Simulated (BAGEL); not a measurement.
# GaNH2Cl2 (SMILES [NH2][Ga]([Cl])[Cl]) at HF/3-21G (density fitting with qzvpp-jkfit)

Aim: the vertical ionisation energy of GaNH2Cl2 at HF/3-21G (density fitting with qzvpp-jkfit), from 2 runs. 

The results are computed with BAGEL 1.2.2.

2 further runs of the same task are left out: 2 set aside as unsound or not needed.

## 1. The molecule

GaNH2Cl2: 6 atoms, total charge 0, spin state singlet. SMILES: `[NH2][Ga]([Cl])[Cl]`. Geometry: a GFN2-xTB relaxation, a rough one for these elements and not checked as a minimum.

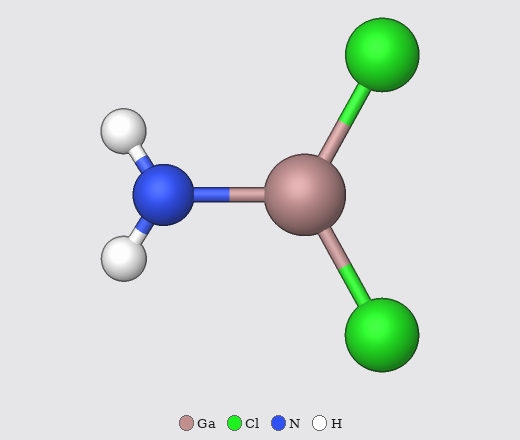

Viewed from a chosen angle; gallium pink, chlorine green, nitrogen blue, hydrogen white.

## 2. The energy at HF/3-21G (density fitting with qzvpp-jkfit)

Input file calc.json:

```json
{ "bagel": [

{
  "title": "molecule",
  "basis": "3-21g",
  "df_basis": "qzvpp-jkfit",
  "angstrom": "true",
  "geometry": [
    { "atom": "Ga", "xyz": [       0.381380,       0.653400,       0.009260 ] },
    { "atom": "Cl", "xyz": [       2.435570,       0.610280,       0.331860 ] },
    { "atom": "Cl", "xyz": [      -0.654530,       2.429800,      -0.299040 ] },
    { "atom": "N", "xyz": [      -0.567760,      -0.914300,       0.150400 ] },
    { "atom": "H", "xyz": [      -1.502930,      -0.977330,      -0.235560 ] },
    { "atom": "H", "xyz": [      -0.091730,      -1.801840,       0.043080 ] }
  ]
},

{
  "title": "hf"
},

{
  "title": "print",
  "file": "orbitals.molden",
  "orbitals": "true"
}

]}
```

Run with:

```
BAGEL_NUM_THREADS=1 BAGEL calc.json > calc.out
```

Log:

```text
* using 1 threads per process

  ===============================================================
  ===============================================================

  *** Geometry ***

  { "atom" : "Ga", "xyz" : [      0.720704,      1.234747,      0.017499 ] },
  { "atom" : "Cl", "xyz" : [      4.602560,      1.153262,      0.627125 ] },
  { "atom" : "Cl", "xyz" : [     -1.236882,      4.591657,     -0.565104 ] },
  { "atom" : "N", "xyz" : [     -1.072911,     -1.727777,      0.284215 ] },
  { "atom" : "H", "xyz" : [     -2.840126,     -1.846886,     -0.445144 ] },
  { "atom" : "H", "xyz" : [     -0.173345,     -3.404984,      0.081409 ] },

  Number of auxiliary basis functions:      635

  Since a DF basis is specified, we compute 2- and 3-index integrals:
    o Being stored without compression. Storage requirement is 0.019 GB

  Number of basis functions:       61
  Number of electrons      :       74

    * METHOD: MOLECULE                             0.29

  *** RHF ***

  === Nuclear Repulsion ===
   440.0763990365

      * DIIS with orbital gradients will be used.

  === RHF iteration (3-21g) ===
      0      -2883.77530162          0.01971677           0.09
      1      -2883.87176304          0.01098020           0.08
      2      -2883.90309228          0.00096048           0.08
      3      -2883.90361255          0.00024144           0.08
      4      -2883.90366369          0.00003921           0.08
      5      -2883.90366568          0.00000887           0.08
      6      -2883.90366580          0.00000253           0.08
      7      -2883.90366581          0.00000047           0.08
      8      -2883.90366581          0.00000016           0.08
      9      -2883.90366581          0.00000009           0.08
     10      -2883.90366581          0.00000002           0.08
     11      -2883.90366581          0.00000001           0.08
    * SCF iteration converged.

    * Permanent dipole moment:
           (    0.551818,     1.093014,     0.466849) a.u.

    * METHOD: HF                                   1.18

    * METHOD: PRINT                                0.01

  ===============================================================
```

It took 1.6 s on 1 thread of Arm Neoverse V2, shared host; peak memory 0.13 GiB.

## 3. The doublet cation, same level

Input file hf.json:

```json
{ "bagel" : [

{
  "title" : "molecule",
  "basis" : "3-21g",
  "df_basis" : "qzvpp-jkfit",
  "angstrom" : true,
  "geometry" : [
    { "atom" : "Ga", "xyz" : [       0.381380,       0.653400,       0.009260 ] },
    { "atom" : "Cl", "xyz" : [       2.435570,       0.610280,       0.331860 ] },
    { "atom" : "Cl", "xyz" : [      -0.654530,       2.429800,      -0.299040 ] },
    { "atom" : "N", "xyz" : [      -0.567760,      -0.914300,       0.150400 ] },
    { "atom" : "H", "xyz" : [      -1.502930,      -0.977330,      -0.235560 ] },
    { "atom" : "H", "xyz" : [      -0.091730,      -1.801840,       0.043080 ] }
  ]
},

{ "title" : "uhf", "charge" : 1, "nopen" : 1 },

{ "title" : "print", "file" : "orbitals.molden", "orbitals" : true }

]}
```

Run with:

```
BAGEL_NUM_THREADS=1 BAGEL hf.json > hf.out
```

Log:

```text
* using 1 threads per process

  ===============================================================
  ===============================================================

  *** Geometry ***

  { "atom" : "Ga", "xyz" : [      0.720704,      1.234747,      0.017499 ] },
  { "atom" : "Cl", "xyz" : [      4.602560,      1.153262,      0.627125 ] },
  { "atom" : "Cl", "xyz" : [     -1.236882,      4.591657,     -0.565104 ] },
  { "atom" : "N", "xyz" : [     -1.072911,     -1.727777,      0.284215 ] },
  { "atom" : "H", "xyz" : [     -2.840126,     -1.846886,     -0.445144 ] },
  { "atom" : "H", "xyz" : [     -0.173345,     -3.404984,      0.081409 ] },

  Number of auxiliary basis functions:      635

  Since a DF basis is specified, we compute 2- and 3-index integrals:
    o Being stored without compression. Storage requirement is 0.019 GB

  Number of basis functions:       61
  Number of electrons      :       74

    * METHOD: MOLECULE                             0.29

  *** Open-shell HF ***

  === Nuclear Repulsion ===
   440.0763990365

      * DIIS with orbital gradients will be used.

  === UHF iteration (3-21g) ===
      0      -2883.48204030          0.01986524           0.17
      1      -2883.56585493          0.00687377           0.16
      2      -2883.57472951          0.00272661           0.16
      3      -2883.57640858          0.00075231           0.16
      4      -2883.57677642          0.00034088           0.16
      5      -2883.57686681          0.00023534           0.16
      6      -2883.57692861          0.00010696           0.16
      7      -2883.57693673          0.00003945           0.16
      8      -2883.57693832          0.00000655           0.16
      9      -2883.57693869          0.00000250           0.16
     10      -2883.57693878          0.00000122           0.16
     11      -2883.57693882          0.00000059           0.16
     12      -2883.57693883          0.00000020           0.16
     13      -2883.57693883          0.00000009           0.16
     14      -2883.57693883          0.00000004           0.16
     15      -2883.57693883          0.00000002           0.16
     16      -2883.57693883          0.00000001           0.16
     17      -2883.57693883          0.00000001           0.16
    * SCF iteration converged.

    * S^2 (UHF) is 0.7577

    * Permanent dipole moment:
           (    1.929365,     3.365211,     0.258629) a.u.

    * METHOD: UHF                                  3.12

    * METHOD: PRINT                                0.01

  ===============================================================
```

It took 3.6 s on 1 thread of Arm Neoverse V2, shared host; peak memory 0.13 GiB.

## 4. Outcome

At HF/3-21G (density fitting with qzvpp-jkfit):

| quantity | value |
| --- | --- |
| singlet GaNH2Cl2: total energy | -2883.90367 Eh |
| singlet GaNH2Cl2: dipole moment | 3.33 D |
| singlet GaNH2Cl2: HOMO energy | -11.34 eV |
| singlet GaNH2Cl2: LUMO energy | 1.82 eV |
| singlet GaNH2Cl2: HOMO–LUMO gap | 13.17 eV |
| doublet cation: total energy | -2883.57694 Eh |
| doublet cation: ⟨S²⟩ | 0.758 |
| vertical ionisation energy (to the doublet cation) | 8.891 eV |

In words: The vertical ionisation energy comes to 8.89 eV (205 kcal/mol). −ε(HOMO) before ionisation, 11.34 eV, is 2.45 eV above this ionisation energy.
